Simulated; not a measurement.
# Si(111) ending in F, face by face

A Si(111) slab of 6 atomic planes whose upper face ends in F on 75 % of the surface atoms and hydrogen on the rest, and whose lower face ends in hydrogen (a = 3.840 Å in the plane for the 1 × 1 cell; the run's own cell, to which the k-points belong, is 2 × 2). Each panel weighs the states by their share in the outer region on that side and the vacuum beyond, unfolded onto the zone of the 1 × 1 surface cell. Computed with PBE (a plane-wave cutoff of 420 eV and 3 × 3 × 1 k-points). Zero is the highest filled state on the path.

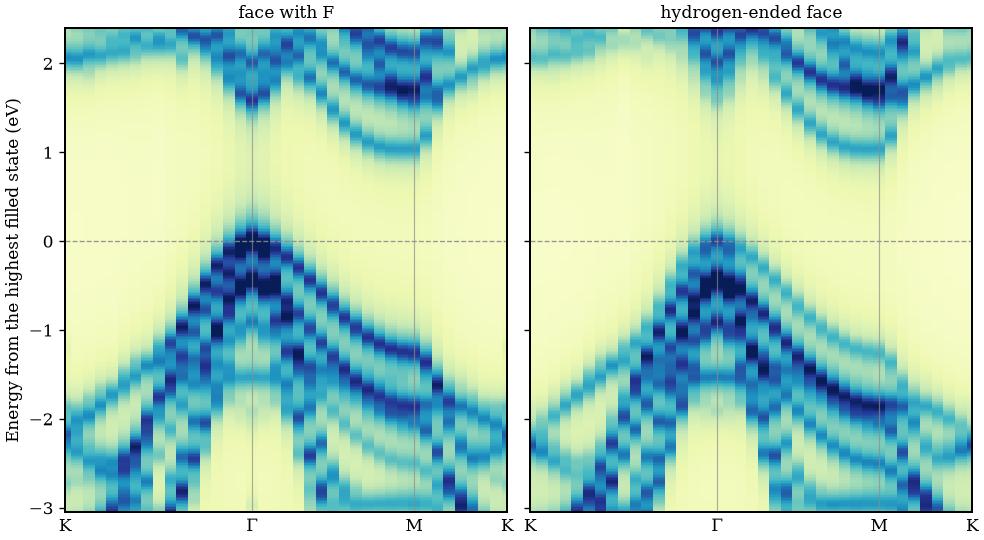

Some levels keep to one side. This one, for example, has over 60 % of the weight in the outer layers of one face and under 10 % in those of the other:

| held by | point | energy (eV) | share there (%) | share at the other face (%) |
| --- | --- | --- | --- | --- |
| face with F | Γ | 1.59 | 63 | 9 |

For comparison, half of the levels shown have more than 30 % of their weight in the outer layers with F and more than 28 % in those of the other face. In so thin a slab bulk bands appear as separate lines too, which reach both faces. Empty levels, the lowest ones included, can lie mostly in the vacuum beyond the atoms, which counts to the nearer face. For this picture levels are drawn 200 meV wide (full width at half height); dark means much weight. Each panel has its own colour scale. Spin–orbit coupling is left out.

The run (SCF, states at listed k-points and DOS, PBE, Si24H5F3, 32 atoms, k-mesh 3×3×1, cutoff 420 eV) took 3.6 min on 4 threads of Arm Neoverse V2, shared host.
